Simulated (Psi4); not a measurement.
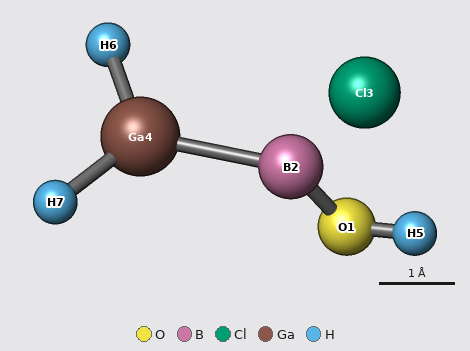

Fig. 1: The structure as given in the input (ball-and-stick view, seen at a tilt; atoms are numbered from 1 in the order of the input). Sticks mark near contacts.

# GaBH3ClO: single-point calculation (part 1 of 2)

GaBH3ClO, computed with OMP2/6-31G*, RHF (Psi4 1.11).

A bond length was changed on purpose from its optimised value.

Input (input.dat):
```
memory 2.2 GB

molecule {
  0 1
  O     -1.124769    -0.907711     1.253619
  B     -0.311169    -0.343511     0.344419
  Cl     0.899000    -1.736200    -1.070500
  Ga    -0.076869     1.727589     0.135719
  H     -1.130169    -1.872911     1.232419
  H     -0.970569     2.553889    -0.859581
  H      1.038731     2.507289     0.923019
  units angstrom
  symmetry c1
}

set {
  basis           6-31G*
  reference       rhf
  puream          true
  e_convergence   1e-09
  d_convergence   1e-08
  scf_type        pk
  num_frozen_docc 16
}

e_tot = energy("omp2")
```

Run on 1 thread of AMD EPYC (Zen 3), 32 GiB of memory available, shared host.

Run as:
```bash
psi4 -n 1 input.dat output.dat
```

The program's output:
```
Psi4 1.11 release

   => Loading Basis Set <=

    Name: 6-31G*
    Role: ORBITAL
    Keyword: BASIS

         ---------------------------------------------------------
                                   SCF
                              RHF Reference
                        1 Threads,   2098 MiB Core
         ---------------------------------------------------------

  ==> Geometry <==

    Molecular point group: c1
    Full point group: C1

    Geometry (in Angstrom), charge = 0, multiplicity = 1:

       Center              X                  Y                   Z               Mass
    ------------   -----------------  -----------------  -----------------  -----------------
         O           -1.152039347252    -1.230844908114     1.275499679029    15.994914619570
         B           -0.338439347252    -0.666644908114     0.366299679029    11.009305360000
         CL           0.871729652748    -2.059333908114    -1.048619320971    34.968852682000
         GA          -0.104139347252     1.404455091886     0.157599679029    68.925573500000
         H           -1.157439347252    -2.196044908114     1.254299679029     1.007825032230
         H           -0.997839347252     2.230755091886    -0.837700320971     1.007825032230
         H            1.011460652748     2.184155091886     0.944899679029     1.007825032230

  Running in c1 symmetry.

  Rotational constants: A =      0.16925  B =      0.04733  C =      0.03759 [cm^-1]
  Rotational constants: A =   5073.98873  B =   1419.01958  C =   1126.88315 [MHz]
  Nuclear repulsion =  255.052151792941231

  Charge       = 0
  Multiplicity = 1
  Electrons    = 64
  Nalpha       = 32
  Nbeta        = 32

  ==> Algorithm <==

  SCF Algorithm Type is PK.
  DIIS enabled.
  MOM disabled.
  Fractional occupation disabled.
  Guess Type is SAD.
  Energy threshold   = 1.00e-09
  Density threshold  = 1.00e-08
  Integral threshold = 1.00e-12

  ==> Primary Basis <==

  Basis Set: 6-31G*
    Blend: 6-31G*
    Number of shells: 38
    Number of basis functions: 84
    Number of Cartesian functions: 90
    Spherical Harmonics?: true
    Max angular momentum: 2

  ==> Integral Setup <==

  Using in-core PK algorithm.
   Calculation information:
      Number of atoms:                   7
      Number of AO shells:              38
      Number of primitives:            112
      Number of atomic orbitals:        90
      Number of basis functions:        84

      Integral cutoff                 1.00e-12
      Number of threads:                 1

  Performing in-core PK
  Using 12748470 doubles for integral storage.
  We computed 219268 shell quartets total.
  Whereas there are 274911 unique shell quartets.

  ==> DiskJK: Disk-Based J/K Matrices <==

    J tasked:                  Yes
    K tasked:                  Yes
    wK tasked:                  No
    Memory [MiB]:             1573
    Schwarz Cutoff:          1E-12

  Minimum eigenvalue in the overlap matrix is 1.6934025295E-02.
  Reciprocal condition number of the overlap matrix is 4.0734565712E-03.
    Using symmetric orthogonalization.

  ==> Pre-Iterations <==

  SCF Guess: Superposition of Atomic Densities via on-the-fly atomic UHF (no occupation information).

   -------------------------
    Irrep   Nso     Nmo
   -------------------------
     A         84      84
   -------------------------
    Total      84      84
   -------------------------

  ==> Iterations <==

                        Total Energy        Delta E     RMS |[F,P]|

   @RHF iter SAD: -2478.55392716446158   -2.47855e+03   0.00000e+00
   @RHF iter   1: -2482.21455224014517   -3.66063e+00   3.08355e-02 DIIS/ADIIS
   @RHF iter   2: -2482.42293696820980   -2.08385e-01   3.28747e-02 DIIS/ADIIS
   @RHF iter   3: -2483.74700262937131   -1.32407e+00   1.90024e-03 DIIS/ADIIS
   @RHF iter   4: -2483.75599039359486   -8.98776e-03   4.80714e-04 DIIS/ADIIS
   @RHF iter   5: -2483.75686066689786   -8.70273e-04   1.34024e-04 DIIS/ADIIS
   @RHF iter   6: -2483.75697241447278   -1.11748e-04   2.81344e-05 DIIS
   @RHF iter   7: -2483.75697965473319   -7.24026e-06   1.01488e-05 DIIS
   @RHF iter   8: -2483.75698069863847   -1.04391e-06   2.84547e-06 DIIS
   @RHF iter   9: -2483.75698084490705   -1.46269e-07   8.54704e-07 DIIS
   @RHF iter  10: -2483.75698085862996   -1.37229e-08   2.14688e-07 DIIS
   @RHF iter  11: -2483.75698085949034   -8.60382e-10   4.01310e-08 DIIS
   @RHF iter  12: -2483.75698085951763   -2.72848e-11   9.28136e-09 DIIS
  Energy and wave function converged.

  ==> Post-Iterations <==

    Orbital Energies [Eh]
    ---------------------

    Doubly Occupied:

       1A   -378.864638     2A   -104.770526     3A    -48.242672
       4A    -42.574242     5A    -42.571097     6A    -42.571046
       7A    -20.649768     8A    -10.505690     9A     -7.973488
      10A     -7.971635    11A     -7.971633    12A     -7.741097
      13A     -6.449848    14A     -4.544852    15A     -4.537799
      16A     -4.537733    17A     -1.437152    18A     -1.233711
      19A     -1.229144    20A     -1.228917    21A     -1.223468
      22A     -1.223379    23A     -1.012894    24A     -0.823496
      25A     -0.665998    26A     -0.627484    27A     -0.602644
      28A     -0.502815    29A     -0.444530    30A     -0.419650
      31A     -0.415101    32A     -0.396890

    Virtual:

      33A      0.015021    34A      0.078805    35A      0.114065
      36A      0.132045    37A      0.143715    38A      0.166363
      39A      0.192284    40A      0.236124    41A      0.247560
      42A      0.350917    43A      0.362597    44A      0.404249
      45A      0.537117    46A      0.592909    47A      0.603955
      48A      0.628386    49A      0.663349    50A      0.707056
      51A      0.709196    52A      0.733130    53A      0.739620
      54A      0.802070    55A      0.808279    56A      0.853209
      57A      0.901236    58A      1.031581    59A      1.157934
      60A      1.162566    61A      1.197079    62A      1.203168
      63A      1.220081    64A      1.247316    65A      1.263339
      66A      1.280930    67A      1.330608    68A      1.463967
      69A      1.522977    70A      1.579571    71A      1.711672
      72A      1.750814    73A      1.854637    74A      2.031063
      75A      2.079209    76A      2.429709    77A      2.521630
      78A      2.770006    79A      3.120137    80A      3.248189
      81A      3.303717    82A      3.335624    83A      3.382933
      84A      3.413094

    Final Occupation by Irrep:
              A
    DOCC [    32 ]
    NA   [    32 ]
    NB   [    32 ]

  @RHF Final Energy: -2483.75698085951763

   => Energetics <=

    Nuclear Repulsion Energy =            255.0521517929412312
    One-Electron Energy =               -3965.6881949605190130
    Two-Electron Energy =                1226.8790623080599289
    Total Energy =                      -2483.7569808595176255

Computation Completed

Properties will be evaluated at   0.000000,   0.000000,   0.000000 [a0]

Properties computed using the SCF density matrix

 Multipole Moments:

 ------------------------------------------------------------------------------------
     Multipole            Electronic (a.u.)      Nuclear  (a.u.)        Total (a.u.)
 ------------------------------------------------------------------------------------

 L = 1.  Multiply by 2.5417464519 to convert [e a0] to [Debye]
 Dipole X            :         -0.0833743           -0.8716272           -0.9550014
 Dipole Y            :          5.1500720           -4.5952227            0.5548493
 Dipole Z            :          0.2394368            0.8618218            1.1012586
 Magnitude           :                                                    1.5596974

 ------------------------------------------------------------------------------------

	total time  =          2 seconds =       0.03 minutes
  Constructing Basis Sets for DFOCC...

   => Loading Basis Set <=

    Name: (6-31G* AUX)
    Role: JKFIT
    Keyword: DF_BASIS_SCF

   => Loading Basis Set <=

    Name: (6-31G* AUX)
    Role: RIFIT
    Keyword: DF_BASIS_CC

  Module DFOCC Options:
  ----------------------------------------------------------------------------
  ACTIVE                        => (empty)
  BASIS_RELATIVISTIC            => (empty)
  BENCH                         => (empty)
  CC_DIIS_MAX_VECS              => (empty)
  CC_DIIS_MIN_VECS              => (empty)
  CC_LAMBDA                     => (empty)
  CC_MAXITER                    => (empty)
  CC_TYPE                       => (empty)
  CHOLESKY                      => FALSE           !
  CHOLESKY_TOLERANCE            => (empty)
  CI_TYPE                       => (empty)
  COMPUT_S2                     => (empty)
  CUBEPROP_BASIS_FUNCTIONS      => (empty)
  CUBEPROP_FILEPATH             => (empty)
  CUBEPROP_ISOCONTOUR_THRESHOLD => (empty)
  CUBEPROP_ORBITALS             => (empty)
  CUBEPROP_TASKS                => (empty)
  CUBIC_BASIS_TOLERANCE         => (empty)
  CUBIC_BLOCK_MAX_POINTS        => (empty)
  CUBIC_GRID_OVERAGE            => (empty)
  CUBIC_GRID_SPACING            => (empty)
  CUTOFF                        => (empty)
  DDX                           => (empty)
  DEBUG                         => (empty)
  DERTYPE                       => (empty)
  DF_BASIS_CC                   => (empty)
  DIE_IF_NOT_CONVERGED          => (empty)
  DKH_ORDER                     => (empty)
  DOCC                          => (empty)
  DO_DIIS                       => (empty)
  DO_LEVEL_SHIFT                => (empty)
  DO_SCS                        => FALSE           !
  DO_SOS                        => FALSE           !
  E3_SCALE                      => (empty)
  EKT_IP                        => (empty)
  EXTERNAL_POTENTIAL_SYMMETRY   => (empty)
  E_CONVERGENCE                 => 1e-09           !
  FREEZE_CORE                   => (empty)
  FREEZE_CORE_POLICY            => (empty)
  FROZEN_DOCC                   => (empty)
  FROZEN_UOCC                   => (empty)
  HESS_TYPE                     => (empty)
  INTEGRAL_CUTOFF               => (empty)
  INTEGRAL_PACKAGE              => (empty)
  LEVEL_SHIFT                   => (empty)
  LINEQ_SOLVER                  => (empty)
  LITERAL_CFOUR                 => (empty)
  LS_THC_BASIS_TOLERANCE        => (empty)
  LS_THC_DF                     => (empty)
  LS_THC_PRUNING_SCHEME         => (empty)
  LS_THC_RADIAL_POINTS          => (empty)
  LS_THC_SPHERICAL_POINTS       => (empty)
  LS_THC_S_EPSILON              => (empty)
  LS_THC_WEIGHTS_TOLERANCE      => (empty)
  MAT_NUM_COLUMN_PRINT          => (empty)
  MAX_MOGRAD_CONVERGENCE        => (empty)
  MAX_RADIAL_MOMENT             => (empty)
  MBIS_D_CONVERGENCE            => (empty)
  MBIS_MAXITER                  => (empty)
  MBIS_PRUNING_SCHEME           => (empty)
  MBIS_RADIAL_POINTS            => (empty)
  MBIS_SPHERICAL_POINTS         => (empty)
```

The Psi4 run behind this (7 atoms in its input) needed 32 s (wall time) on one thread of AMD EPYC 7R43 (Zen 3). The machine was shared with other jobs, which can slow a run.
